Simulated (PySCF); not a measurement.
**Excited-state calculation of C₄H₁₀GeOSi**

- system: C₄H₁₀GeOSi
- method: TDDFT CAM-B3LYP/def2-SVPD, vertical, gas phase, core orbitals frozen in the response (PySCF 2.14.0)

The geometry comes from this level: GFN2-xTB. It belongs to a series of runs on one base structure; here: H on C replaced by vinyl.

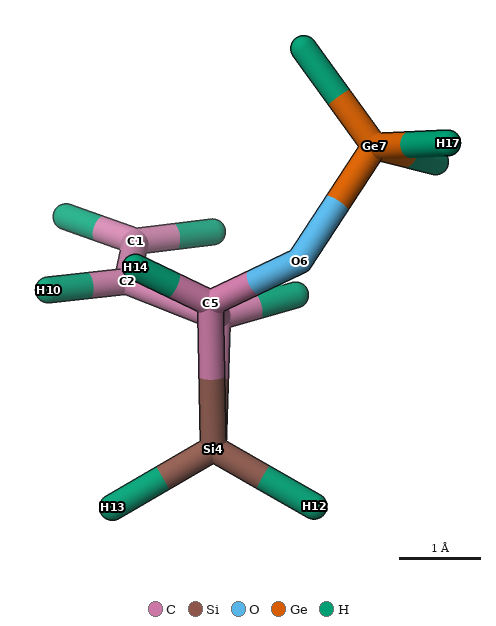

**Figure 1.** The input geometry (stick view, seen at a tilt; atoms are numbered from 1 in the order of the input). Sticks mark near contacts. Bond lengths as drawn: C–C 1.33 to 1.54 Å, C–H 1.08 to 1.09 Å, C–O 1.40 Å, C–Si 1.89 to 1.91 Å, Ge–H 1.49 to 1.51 Å, Ge–O 1.75 Å and H–Si 1.45 Å.

Input file
```
{"job": {"kind": "uv", "xc": "CAM-B3LYP", "basis": "def2-SVPD", "nstates": 8, "ntriplets": 3}, "charge": 0, "multiplicity": 1}
C     -1.252407     2.323041     0.786442
C     -1.159152     1.007598     0.919704
C     -0.673831     0.098956    -0.116457
Si    -1.561950    -1.541799    -0.516678
C      0.087991    -1.162887     0.317513
O      1.271476    -1.478131    -0.352701
Ge     2.620908    -0.427463    -0.717782
H     -0.956345     2.820781    -0.122534
H     -1.627289     2.950608     1.575959
H     -1.466097     0.535429     1.845411
H     -0.214809     0.607678    -0.960894
H     -1.529867    -1.977941    -1.897526
H     -2.679828    -1.909823     0.331272
H      0.189930    -1.271698     1.396372
H      2.236493     0.628351    -1.719796
H      3.151313     0.236206     0.523311
H      3.556466    -1.426876    -1.301526
```

The first line tells a small driver script what to run in PySCF; the rest is the geometry in Å.

Launch command:
```bash
OMP_NUM_THREADS=1 python <driver script> task.json out
```

The program's output
```
coarse grid: 64448 points
cycle   1  E = -2599.4559653287  dE =  3.581e-01  |g| = 7.933e-01  |ddm| = 6.404e+00
cycle   2  E = -2599.3646986607  dE =  9.127e-02  |g| = 1.091e+00  |ddm| = 2.853e+00
cycle   3  E = -2599.5710645164  dE = -2.064e-01  |g| = 1.180e-01  |ddm| = 1.634e+00
cycle   4  E = -2599.5735055509  dE = -2.441e-03  |g| = 4.504e-02  |ddm| = 2.410e-01
cycle   5  E = -2599.5738826424  dE = -3.771e-04  |g| = 4.968e-03  |ddm| = 7.840e-02
cycle   6  E = -2599.5738890621  dE = -6.420e-06  |g| = 1.737e-03  |ddm| = 1.759e-02
final grid: 134728 points
cycle   7  E = -2599.5738874819  dE = -1.967e-07  |g| = 1.824e-03  |ddm| = 1.027e-02
cycle   8  E = -2599.5738870833  dE =  3.986e-07  |g| = 2.252e-03  |ddm| = 7.530e-03
cycle   9  E = -2599.5738883555  dE = -1.272e-06  |g| = 1.784e-04  |ddm| = 4.095e-03
cycle  10  E = -2599.5738883645  dE = -9.059e-09  |g| = 3.930e-05  |ddm| = 3.646e-04
cycle  11  E = -2599.5738883656  dE = -1.114e-09  |g| = 1.917e-05  |ddm| = 2.204e-04
cycle  12  E = -2599.5738883657  dE = -1.014e-10  |g| = 6.071e-06  |ddm| = 4.842e-05
```

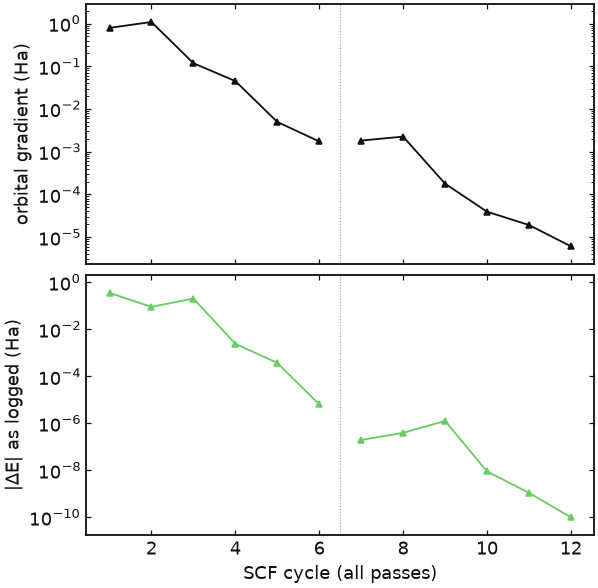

**Figure 2.** Convergence of the self-consistent field: orbital gradient and size of the energy change against the SCF cycle. The dotted line marks the change from a coarse to the final integration grid. The first 6 cycles use a coarse grid, the final grid takes over at cycle 7, and the field converges after 12 cycles in all.

```
converged SCF energy = -2599.5738883657

Static polarisability (au): isotropic 110.893, principal 89.391 115.529 127.758

Singlet excitations
state   eV       nm        f      main configurations
  1   5.6359    220.0   0.27517   H->L 0.85, H->L+1 0.08
  2   5.9329    209.0   0.00609   H->L+3 0.35, H->L+2 0.28, H->L+1 0.10
  3   6.0433    205.2   0.00876   H-1->L 0.40, H->L+2 0.24, H->L+3 0.21
  4   6.0694    204.3   0.07485   H-1->L 0.36, H->L+2 0.22, H->L+5 0.18
  5   6.2365    198.8   0.14327   H->L+1 0.25, H->L+3 0.18, H->L+5 0.17
  6   6.4647    191.8   0.03799   H->L+4 0.34, H->L+1 0.15, H->L+5 0.15
  7   6.5363    189.7   0.00423   H-1->L+2 0.41, H-1->L+3 0.18
  8   6.6437    186.6   0.02969   H->L+4 0.38, H->L+5 0.17, H-1->L+2 0.09

Triplet excitations (Tamm-Dancoff, eV): 4.0208 4.5841 5.6074
```

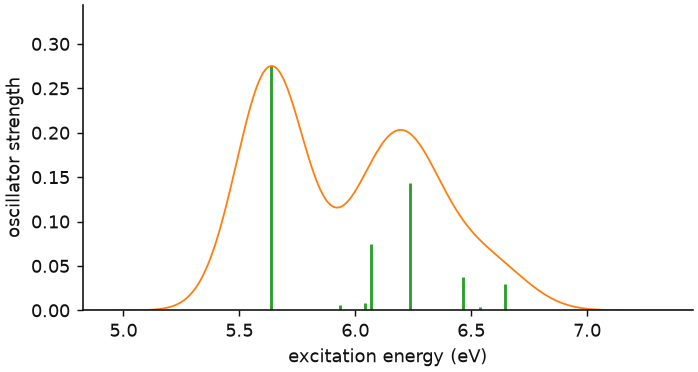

**Figure 3.** Computed excitations as sticks (degenerate states added up, dark ones marked on the axis), with a Gaussian envelope of 0.35 eV full width at half maximum, scaled to the tallest. Of the 8 states the lowest lies at 5.64 eV (f = 0.275); the strongest line is at 5.64 eV, or 220 nm (f = 0.275).

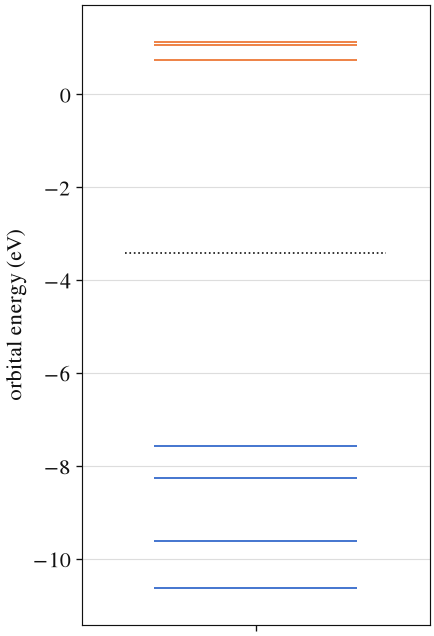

**Figure 4.** Orbital energies near the frontier; the dotted line parts filled from empty levels, and levels within 0.02 eV of each other stand side by side. Highest filled −7.58 eV, lowest empty 0.74 eV, 8.32 eV apart.

Results in brief

```csv
quantity,value
outcome,converged
total energy,−2599.573888 hartree
HOMO,−7.58 eV
LUMO,0.74 eV
dipole moment,0.39 D
mean polarisability,110.89 a.u.
lowest singlet excitation,5.64 eV
hardware,"1 CPU thread, shared host"
wall time,2.4 min
peak memory,1.2 GiB
```

Remarks

Spin–orbit coupling is left out, which matters for the heavy atoms.

Hardware: one thread of Arm Neoverse N1. The machine was shared with other jobs.
